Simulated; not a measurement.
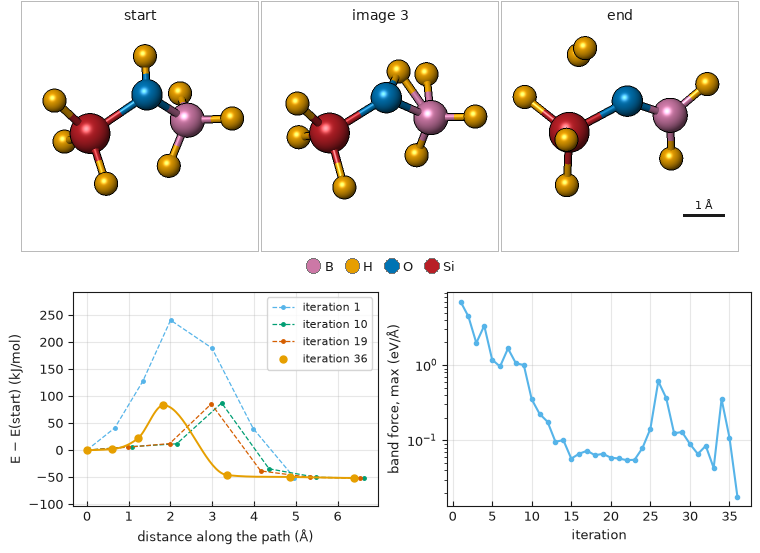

A search for the minimum-energy path of BSiH₇O by the nudged elastic band. Images are numbered from 0 (start) to 6 (end). The plot follows the band through its iterations. A ball-and-stick model, seen at a tilt.

These are results of RKS PBE0-D4/def2-SVP, not measurements. Settings: 5 movable images; climbing image; force threshold 0.03 eV/Å; iteration limit 60; starting path through a guess of the saddle point.

### Judge this run.

The result is final at these settings. The band converged in 36 iterations. The largest component of the band force went from 7 to 0.018 eV/Å. The climbing image converged on the top of the path. Its vibrational analysis gives one imaginary mode (1311i cm⁻¹), as a transition state must have. The first iteration put the highest image at 240.4 kJ/mol. Forward barrier 83.0 kJ/mol, backward barrier 134.5 kJ/mol, with image 3 at the top; the reaction energy is −51.5 kJ/mol.

Cost: 4 min on 2 threads of Arm Neoverse V1, with other jobs on the host, peak memory 0.15 GiB.
